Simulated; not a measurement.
**One crystal, many levels of theory: PtSe2/PtSe2 (commensurate twisted bilayer)**

Aim: the gap of PtSe2/PtSe2 (commensurate twisted bilayer) at several levels of theory on one structure, with the time that each takes.

Main program and level: unnamed code; density functionals, hybrids and G0W0, plane waves, PAW.

### 1. Set-up

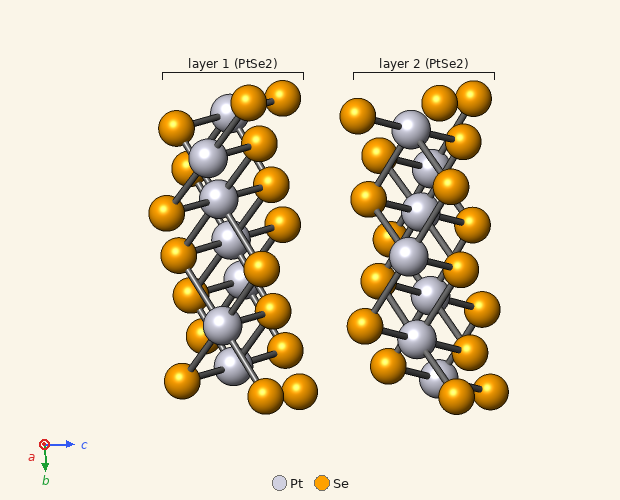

The starting structure, seen from the side, with the c axis across the page (platinum light grey, selenium orange). Bonds to atoms that aren't drawn are left out. Some periodic images of atoms are drawn too.

The cell holds 42 atoms: 14 Pt and 28 Se. Its edges and angles: a = 9.895 Å, b = 9.895 Å, c = 39.800 Å, α = 90.0°, β = 90.0°, γ = 120.0°. It derives from Pt1Se2. Regions: layer 1 (PtSe2), 21 atoms (7 Pt and 14 Se); layer 2 (PtSe2), 21 atoms (7 Pt and 14 Se). Vacuum lies along c.

The structure was relaxed with PBE-D3(BJ) (ions only). At the settings of the band run the largest force is still 0.10 eV/Å. The runs that relaxed it are not among those shown. Spin-orbit coupling is left out unless a step names it. The Coulomb interaction is cut off across the vacuum.

The logs state that the PAW files were generated under PBE.

### 2. PBE on the 3×3×1 mesh

Levels along a band path and on the mesh show where this functional puts the band edges.

This step: DFT, PBE, plane waves, PAW; PAW set soft_1.

input.yaml reads:

```yaml
crystal:
  lattice:
    - [9.8951099034, 0.0, 0.0]
    - [-4.9475549517, 8.5694165496, 0.0]
    - [0.0, 0.0, 39.8]
  atoms:
    - { symbol: Pt, position: [0.3824091769, 0.4769023565, 0.4288646079] }
    - { symbol: Pt, position: [0.5230976435, 0.9055068205, 0.4288646079] }
    - { symbol: Pt, position: [0.6666666667, 0.3333333333, 0.4286560227] }
    - { symbol: Pt, position: [0.8104351761, 0.7622944717, 0.429761595] }
    - { symbol: Pt, position: [0.9518592956, 0.1895648239, 0.429761595] }
    - { symbol: Pt, position: [0.0944931795, 0.6175908231, 0.4288646079] }
    - { symbol: Pt, position: [0.2377055283, 0.0481407044, 0.429761595] }
    - { symbol: Se, position: [0.5717596631, 0.716950954, 0.461373921] }
    - { symbol: Se, position: [0.7122009913, 0.1437143683, 0.461922575] }
    - { symbol: Se, position: [0.8562856317, 0.568486623, 0.461922575] }
    - { symbol: Se, position: [0.0, 0.0, 0.4631129058] }
    - { symbol: Se, position: [0.1451912909, 0.4282403369, 0.461373921] }
    - { symbol: Se, position: [0.283049046, 0.8548087091, 0.461373921] }
    - { symbol: Se, position: [0.431513377, 0.2877990087, 0.461922575] }
    - { symbol: Se, position: [0.6219462989, 0.5264398251, 0.3959872206] }
    - { symbol: Se, position: [0.7625148803, 0.9522027245, 0.3967676067] }
    - { symbol: Se, position: [0.9044935262, 0.3780537011, 0.3959872206] }
    - { symbol: Se, position: [0.0477972755, 0.8103121558, 0.3967676067] }
    - { symbol: Se, position: [0.1896878442, 0.2374851197, 0.3967676067] }
    - { symbol: Se, position: [0.3333333333, 0.6666666667, 0.3960204544] }
    - { symbol: Se, position: [0.4735601749, 0.0955064738, 0.3959872206] }
    - { symbol: Pt, position: [0.3333333333, 0.6666666667, 0.5712547657] }
    - { symbol: Pt, position: [0.6207466246, 0.0960133924, 0.5712561538] }
    - { symbol: Pt, position: [0.9039866076, 0.5247332322, 0.5712561538] }
    - { symbol: Pt, position: [0.1909327878, 0.9526494266, 0.570239539] }
    - { symbol: Pt, position: [0.4752667678, 0.3792533754, 0.5712561538] }
    - { symbol: Pt, position: [0.7617166388, 0.8090672122, 0.570239539] }
    - { symbol: Pt, position: [0.0473505734, 0.2382833612, 0.570239539] }
    - { symbol: Se, position: [0.5733953299, 0.8570528712, 0.6037355828] }
    - { symbol: Se, position: [0.8594644078, 0.2871937801, 0.6040127794] }
    - { symbol: Se, position: [0.1429471288, 0.7163424587, 0.6037355828] }
    - { symbol: Se, position: [0.4277293723, 0.1405355922, 0.6040127794] }
    - { symbol: Se, position: [0.7128062199, 0.5722706277, 0.6040127794] }
    - { symbol: Se, position: [0.0, 0.0, 0.6027402919] }
    - { symbol: Se, position: [0.2836575413, 0.4266046701, 0.6037355828] }
    - { symbol: Se, position: [0.5211983934, 0.61463018, 0.5387326581] }
    - { symbol: Se, position: [0.8088040975, 0.0473513527, 0.5375603505] }
    - { symbol: Se, position: [0.0934317865, 0.4788016066, 0.5387326581] }
    - { symbol: Se, position: [0.38536982, 0.9065682135, 0.5387326581] }
    - { symbol: Se, position: [0.6666666667, 0.3333333333, 0.5383963088] }
    - { symbol: Se, position: [0.9526486473, 0.7614527447, 0.5375603505] }
    - { symbol: Se, position: [0.2385472553, 0.1911959025, 0.5375603505] }
  periodic: [true, true, false]
kpoints:
  mp_grid: { grid: [3, 3, 1] }
  band_path:
    path:
      - [0, 0, 0]
      - [0.5, 0, 0]
      - [0.3333333333333, 0.3333333333333, 0]
      - [0, 0, 0]
    npoints: 10
hamiltonian:
  xc: pbe
  pseudopotentials: { kind: paw, paw: { folder: soft_1 } }
scf:
  occupations: { method: fermi_dirac, width: 0.02 }
  n_extra_bands: 18
output:
  eigenvalues: true
  forces: true
  stress: true
```

Command:

```
dft run input.yaml --threads 32 --pin off --max-ram 82944MiB --backend cuda --events-out ev --progress --plain --runs-dir out --devices 1 --max-vram 78GiB
```

Numbers of over 12 decimals in the logs are rounded to 6 here.

Log:

```text
scf.n_extra_bands = 18 over 350 filled bands (N_el = 700.0): the run solves 368 bands
GPUs: using 1 of 1 available (devices: 1).
Engine: dft, aarch64-unknown-linux-gnu
Pseudopotentials: kind: paw
Pseudopotential: Pt, paw, valence charge 18, recommended cutoff 420 eV (normal), soft_1/Pt.paw
Pseudopotential: Se, paw, valence charge 16, recommended cutoff 420 eV (normal), soft_1/Se.paw
Functional definition: PBE
  parameter kappa = 0.804
  parameter beta = 0.066725
  exchange = pbe_x(kappa = kappa, mu = beta*pi^2/3)
  correlation = pbe_c(beta = beta)
[...]
Crystal: 42 atoms, lattice volume = 3374.854 Å³
Basis set: ecut = 420 eV, 66145 PW (Γ), exchange–correlation on 144×144×540 points (8 copies of the dense FFT grid, shifted against one another)
Bands: 368, of which v1, the nominal top of the filled ones, is band 350 counted from 1 (349 counted from 0)
Symmetry: 3 space group operations
Space group: P3 (ITA 143), of the structure as read, at distance tolerance 1.5e-4 Å
k-points: 3 of 9 (time reversal used)
Non-local potential: Pt, projectors of the file, l = 0: 3, l = 1: 2, l = 2: 2, l = 3: 1
Non-local potential: Se, projectors of the file, l = 0: 2, l = 1: 2, l = 2: 3, l = 3: 1
PAW form: soft (Blöchl's): semilocal exchange-correlation on the pseudo side does not see the compensation charge
PAW one-centre angular grid: Pt, 590 points (default); XC on 64 Gauss nodes
PAW one-centre angular grid: Se, 590 points (default); XC on 64 Gauss nodes
Initial density: superposition of atomic densities (neutral atoms: chi_scale 0, normalization atom)
Initial wavefunctions: pseudopotential atomic-orbital guess
[...]
Functional: x = pbe(κ = 0.804, μ = 0.219515), c = pbe(β = 0.066725)
SCF iter   1: F=—  HF=-328507.657532 eV  |F-HF|=—  |Δ(HF+E_count)|=         —  Δρ=4.08e-2  dr2=6.22e1  ethr=3.10e-3  ⟨swp⟩=9.3  Hψ=5210  notcnv=0
preconditioner: auto → Resta (q_TF=auto, 2.099 Å⁻¹)  ε∞=3.8  [insulator: Δε(μ)=1.074 eV  Ē_g=6.710 eV  σ=0.020 eV  W_gap=1.00  n_scr=548 (ndim 8)  ℏωp=11.2 eV  f_vac=0.707  D(μ)=0.00/eV (n_scr^D=0)  ε∞_Penn≈3.8  vacuum switching on, ρ_ref=3.3e-3 e/Å³]
SCF iter   2: F=—  HF=-328500.013081 eV  |F-HF|=—  |Δ(HF+E_count)|=    7.64e0  Δρ=1.83e-2  dr2=1.96e1  ethr=3.10e-3  ⟨swp⟩=4.0  Hψ=2862  notcnv=0  defer=29
SCF iter   3: F=—  HF=-328496.742461 eV  |F-HF|=—  |Δ(HF+E_count)|=    3.27e0  Δρ=8.78e-3  dr2=1.18e0  ethr=2.81e-3  ⟨swp⟩=3.0  Hψ=2080  notcnv=0  defer=12
SCF iter   4: F=—  HF=-328496.565739 eV  |F-HF|=—  |Δ(HF+E_count)|=   1.77e-1  Δρ=1.74e-3  dr2=5.91e-1  ethr=1.69e-4  ⟨swp⟩=3.3  Hψ=2026  notcnv=0  defer=12
SCF iter   5: F=—  HF=-328496.522116 eV  |F-HF|=—  |Δ(HF+E_count)|=   4.36e-2  Δρ=7.98e-4  dr2=8.66e-2  ethr=8.45e-5  ⟨swp⟩=3.0  Hψ=1862  notcnv=0  defer=12
SCF iter   6: F=—  HF=-328496.520974 eV  |F-HF|=—  |Δ(HF+E_count)|=   1.14e-3  Δρ=3.05e-4  dr2=3.48e-3  ethr=1.24e-5  ⟨swp⟩=3.0  Hψ=1875  notcnv=0  defer=12
[...]
SCF iter  12: F=—  HF=-328496.519855 eV  |F-HF|=—  |Δ(HF+E_count)|=   1.49e-6  Δρ=4.07e-6  dr2=1.20e-6  ethr=7.81e-10  ⟨swp⟩=4.0  Hψ=2450  notcnv=0  defer=12
SCF iter  13: F=—  HF=-328496.519857 eV  |F-HF|=—  |Δ(HF+E_count)|=   1.71e-6  Δρ=1.55e-6  dr2=1.35e-7  ethr=1.71e-10  ⟨swp⟩=3.0  Hψ=1789  notcnv=0  defer=12
SCF iter  14: F=-328496.519858 eV  HF=-328496.519858 eV  |F-HF|=8.70e-8  |Δ(HF+E_count)|=   5.27e-7  Δρ=6.03e-7  dr2=3.12e-8  ethr=1.43e-11  ⟨swp⟩=15.0  Hψ=4884  notcnv=0
SCF 1 converged in 14 iterations: F = -328496.519858 eV  dr2 = 3.12e-8
[...]
NSCF: frozen V_eff on 31 k-points
SCF converged after 14 iterations
Free energy (F): -328496.519858 eV
Harris-Foulkes:  -328496.519858 eV  (|F-HF|=8.70e-8)
Internal energy: -328496.519858 eV  (E = F + TS)
E sigma→0 (E₀):  -328496.519858 eV
Entropy (-TS):   -0.000000 eV (-0.000 meV/atom)
Fermi energy:    -4.766197 eV
--- Per-component energies (eV) ---
  E_band       = -25885.985566
  E_kinetic    = 11429.214310
  E_local      = -3482587.658001  (includes V_loc(G=0)·N_el)
  E_nonlocal   = -7061.535725
  E_hartree    = 1734193.759259
  E_xc         = -5630.057436
[...]
k-point 2: bands = ["-104.2119", "-104.2118", "-104.2118", "-104.2113", "-104.2046", "-104.2045", "-104.2045", "-104.1949", "-104.1948", "-104.1948", "-104.1650", "-104.1649", "-104.1649", "-104.1419", "-58.3855", "-58.3824", "-58.3817", "-58.3780", "-58.3777", "-58.3764", "-58.3759", "-58.3744", "-58.3651", "-58.3644", "-58.3644", "-58.3643", "-58.3641", "-58.3629", "-58.3582", "-58.3574", "-58.3551", "-58.3543",  [...]
```

The job ended after 30 s (1 × NVIDIA GB200 (shared by 2 runs) with 32 threads of Arm Neoverse V2, shared host; peak memory 2.2 GiB; 4 min of CPU time).

The column dr2 measures how far the density is from self-consistency, as an energy; F and HF (Harris–Foulkes) agree once it is small.

This step gave:

```
filled bands                    : 350
gap                             : 0.6160 eV
valence top at                  : k = (0.400, 0.000, 0.000)
conduction bottom at            : k = (0.383, 0.233, 0.000)
least direct gap                : 0.7027 eV
cell height                     : 39.80 Å
thickness between outer atoms   : 8.279 Å
ionisation potential (top face) : 5.094 eV
electron affinity (top face)    : 4.478 eV
```

Over mesh and path the gap is 0.616 eV, in a supercell, where edges may be folded.

### 3. PBE+SOC on the 3×3×1 mesh

This run has two-component orbitals with spin-orbit coupling.

This step: DFT, PBE with spin-orbit coupling, plane waves, PAW; PAW set soft_1.

Changes to input.yaml since step 2:

```diff
@@ -53,13 +53,18 @@
     path:
-      - [0, 0, 0]
-      - [0.5, 0, 0]
-      - [0.3333333333333, 0.3333333333333, 0]
-      - [0, 0, 0]
-    npoints: 10
+      - [0.0, 0.0, 0.0]
+      - [0.5, 0.0, 0.0]
+      - [0.3333333333, 0.3333333333, 0.0]
+      - [0.4, 0.0, 0.0]
+      - [0.3833333333, 0.2333333333, 0.0]
+      - [0.2333333333, 0.2333333333, 0.0]
+    npoints: 1
 hamiltonian:
   xc: pbe
-  pseudopotentials: { kind: paw, paw: { folder: soft_1 } }
+  pseudopotentials: { kind: paw_fr, paw: { folder: soft_1 } }
 scf:
   occupations: { method: fermi_dirac, width: 0.02 }
-  n_extra_bands: 18
+  n_extra_bands: 36
+magnetization:
+  noncollinear: true
+  spin_orbit: true
 output:
```

Log:

```text
[...]
GPUs: using 1 of 1 available (devices: 1).
[...]
non-collinear run that drives no moment, with spin-orbit: no starting moment large enough to seed its density (crystal.atoms[].spin), no starting occupations that ask for one, no magnetisation constraint and no magnetic field, so the semilocal B_xc is pinned to zero
[...]
Crystal: 42 atoms, lattice volume = 3374.854 Å³
Basis set: ecut = 420 eV, 66145 PW (Γ), exchange–correlation on 144×144×540 points (8 copies of the dense FFT grid, shifted against one another)
Bands: 736, of which v1, the nominal top of the filled ones, is band 700 counted from 1 (699 counted from 0)
Symmetry: 3 space group operations + 3 with time reversal
[...]
k-points: 3 of 9 (time reversal used)
Projection manifold: j_resolved (fully-relativistic pseudo-atomic orbitals)
[...]
SCF iter   1: F=—  HF=-328999.138940 eV  |F-HF|=—  |Δ(HF+E_count)|=         —  Δρ=4.24e-2  dr2=7.03e1  dr2_m=0.00e0 (ungated)  ethr=3.10e-3  |M|=0.00e0 ∫|m|=0.00e0 μB  |m|>n=0.0e0 m-floor=0.0e0 τ_xc=0.0e0  β_m=0.30  ⟨swp⟩=9.3  Hψ=12826  notcnv=0
[...]
spin=Noncollinear: Resta preconditioning applied to the charge; magnetization (m_x, m_y, m_z) channels mix plain (no charge-response kernel on spin).
SCF iter   2: F=—  HF=-328986.901853 eV  |F-HF|=—  |Δ(HF+E_count)|=    1.22e1  Δρ=1.55e-2  dr2=3.42e0  dr2_m=0.00e0 (ungated)  ethr=3.10e-3  |M|=0.00e0 ∫|m|=0.00e0 μB  |m|>n=0.0e0 m-floor=0.0e0 τ_xc=0.0e0  β_m=0.32  ⟨swp⟩=3.0  Hψ=4438  notcnv=0  defer=75
[...]
SCF iter   6: F=—  HF=-328986.329866 eV  |F-HF|=—  |Δ(HF+E_count)|=   2.74e-4  Δρ=3.22e-4  dr2=1.80e-2  dr2_m=0.00e0 (ungated)  ethr=2.06e-6  |M|=0.00e0 ∫|m|=0.00e0 μB  |m|>n=0.0e0 m-floor=0.0e0 τ_xc=0.0e0  β_m=0.60  ⟨swp⟩=4.0  Hψ=4404  notcnv=0  defer=58
[...]
SCF 1 converged in 14 iterations: F = -328986.333830 eV  dr2 = 7.07e-8
[...]
SCF converged after 14 iterations
[...]
```

Run time: 29 s. Hardware: 1 × NVIDIA GB200 (shared by 2 runs) with 32 threads; peak memory 12 GiB.

This step gave:

| Item | Value |
| --- | --- |
| gap | 0.5943 eV |
| valence top at | k = (0.233, 0.233, 0.000) |
| conduction bottom at | k = (0.383, 0.233, 0.000) |
| least direct gap | 0.6561 eV |
| cell height | 39.80 Å |
| thickness between outer atoms | 8.279 Å |
| ionisation potential (top face) | 5.054 eV |
| electron affinity (top face) | 4.459 eV |

Over mesh and listed points the gap is 0.594 eV, in a supercell, where edges may be folded. PBE+SOC against PBE: 0.594 − 0.616 = −0.022 eV. Mesh, set of files and cutoff are the same, but the valence top lies at another k point, so this need not be the shift of one pair of states. The spin-orbit run sees mesh and listed points alone, so its gap is an upper bound: the coupling can move an edge off these points, the more so as this crystal has no centre of inversion, and the change over the zone, its sign included where it is small, is not known.

### 4. HSE06 on the 3×3×1 mesh

HSE06 mixes in a quarter of exact exchange at short range.

This step: DFT, HSE06, plane waves, PAW; PAW set soft_1.

Changes to input.yaml since step 3:

```diff
@@ -61,13 +61,8 @@
 hamiltonian:
-  xc: pbe
-  pseudopotentials: { kind: paw_fr, paw: { folder: soft_1 } }
+  xc: hse06
+  pseudopotentials: { kind: paw, paw: { folder: soft_1 } }
 scf:
-  occupations: { method: fermi_dirac, width: 0.02 }
-  n_extra_bands: 36
-magnetization:
-  noncollinear: true
-  spin_orbit: true
+  occupations: { method: fixed }
+  n_extra_bands: 18
 output:
   eigenvalues: true
-  forces: true
-  stress: true
```

Log:

```text
[...]
GPUs: using 1 of 1 available (devices: 1).
[...]
davidson cushion auto → on  (no smearing: the cushion is to keep the highest requested band from converging to the state above it; pin scf.eigensolver.cushion to override)
[...]
Crystal: 42 atoms, lattice volume = 3374.854 Å³
Basis set: ecut = 420 eV, 66145 PW (Γ)
Bands: 368, of which v1, the nominal top of the filled ones, is band 350 counted from 1 (349 counted from 0)
Symmetry: 3 space group operations
[...]
Frozen-core exchange: fock
SCF iter   1: F=—  HF=-328568.228126 eV  |F-HF|=—  |Δ(HF+E_count)|=         —  Δρ=3.16e-3  dr2=1.69e-1  ethr=1.44e-8  ⟨swp⟩=9.0  Hψ=7528  notcnv=0
[...]
hybrid outer 1: dexx = +3.457e-1 eV, tail = 3.61e-3 eV
[...]
hybrid outer 2: dexx = +7.102e-4 eV, tail = 5.31e-6 eV, Δε = 8.02e-3 eV (about 4.14e-4 eV left of the loop's levels)
[...]
SCF 4 converged in 4 iterations: F = -328568.352163 eV  dr2 = 3.57e-8
[...]
the weakly bound empty levels are not read free of the cell's end (exact_exchange)
```

Run time: 8.4 min. Hardware: 1 × NVIDIA GB200 (shared by 2 runs) with 32 threads; peak memory 19 GiB.

Numbers from this step:

- gap: 1.131 eV
- valence top at: k = (0.000, 0.333, 0.000)
- conduction bottom at: k = (0.383, 0.233, 0.000)
- least direct gap: 1.218 eV
- ionisation potential (top face): 5.526 eV
- electron affinity (top face): 4.395 eV
- exact-exchange fraction: 0.25

Over mesh and listed points the gap is 1.131 eV, in a supercell, where edges may be folded. On the 3×3×1 mesh alone the same run gives 1.165 eV, so that mesh misses an edge of HSE06: 1.165 − 1.131 = +0.034 eV. HSE06 against PBE: 1.131 − 0.616 = +0.515 eV. Mesh, set of files and cutoff are the same, but the valence top lies at another k point, so this need not be the shift of one pair of states.

(Continued in part 2 of 2.)

[Paths, hosts, dates, memory and timing lines, banners, echoed tables and standing remarks are left out of the program output.]

[Logs are printed without paths, hosts, clocks, repeated set-up lines and the standing remarks that a program may print on its own settings, such as how far it seeks lower states.]

[Runs of the session that timed out or met a known fault of the program may be left out.]

[Cells called generated may have been cut or substituted from an entry of the Crystallography Open Database or the Materials Project.]

[Hosts, paths, dates, database ids (printed as entryN), source tags and the programs' standing remarks are cut or masked in the printed files.]
